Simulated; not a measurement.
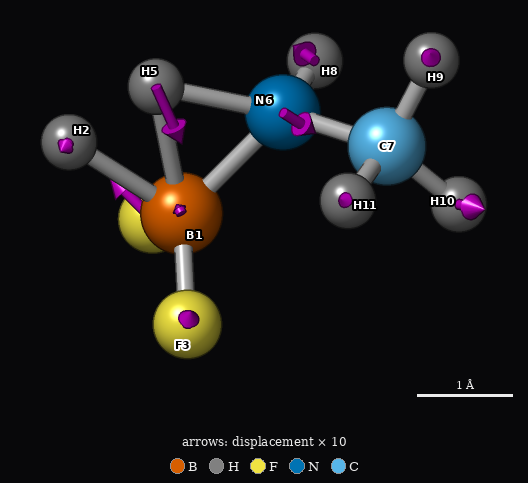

A constrained relaxation of CH6BF2N. The starting structure is drawn; purple arrows show the displacements, magnified 10 times. The two geometries are superimposed by the best rigid fit.

A ball-and-stick model, seen at a tilt.

The reaction that was planned forms B1–N6, H2–H5 and breaks B1–H2, H5–N6 (atoms numbered from 1 in input order).

All numbers below come from an electronic-structure code, RKS PBE0-D4/def2-SVP.

Input file:
```yaml
crystal:
  periodic: [false, false, false]
  atoms:
    - {symbol: B, position_ang: [0.060100, -1.055800, 0.647400]}
    - {symbol: H, position_ang: [1.599300, -1.162200, 0.777800]}
    - {symbol: F, position_ang: [-0.253000, -1.877700, -0.356100]}
    - {symbol: F, position_ang: [-0.412400, -1.389700, 1.853900]}
    - {symbol: H, position_ang: [1.342200, -0.123300, 0.531100]}
    - {symbol: N, position_ang: [0.057900, 0.465800, 0.325500]}
    - {symbol: C, position_ang: [-0.436300, 0.939800, -0.962500]}
    - {symbol: H, position_ang: [-0.297600, 1.038800, 1.081000]}
    - {symbol: H, position_ang: [-0.106500, 1.965400, -1.131300]}
    - {symbol: H, position_ang: [-1.527300, 0.899300, -1.025600]}
    - {symbol: H, position_ang: [-0.026500, 0.299600, -1.741100]}
basis:
  gaussian: {orbitals: def2-SVP}
hamiltonian: {xc: pbe0, dispersion: d4}
relax: {f_tol: 0.04, max_steps: 150, escape_saddle: false, constraints: [{distance: [0, 5]}, {distance: [1, 4]}, {distance: [0, 1]}, {distance: [4, 5]}]}
```

Launched with:
```bash
dft run in.yaml --threads 4 --pin off --events-out ev --progress --plain --max-ram 9574MiB
```

**What happened in the run?**

The largest move after the best rigid fit is that of H5, 0.075 Å. Largest moves by element: H 0.075 Å, F 0.066 Å, N 0.053 Å, B 0.013 Å, C 0.004 Å. Some distances before and after: B1–H5 1.590 → 1.509 Å, N6–C7 1.459 → 1.448 Å, C7–H10 1.094 → 1.103 Å, B1–F3 1.334 → 1.344 Å. Bond angles that change, for instance: C7–N6–H8 110.9° → 115.3°, F3–B1–F4 116.2° → 118.8°. The energy falls by 1.22 kcal/mol in 3 geometry steps. Largest force component left free by the constraints: 0.47 eV/Å at the start, 0.035 eV/Å at the end.

The PBE0-D4/def2-SVP run behind this (11 atoms in its input) took 7.5 s on 4 threads of Arm Neoverse V1. The host was shared, and the program was a development build.
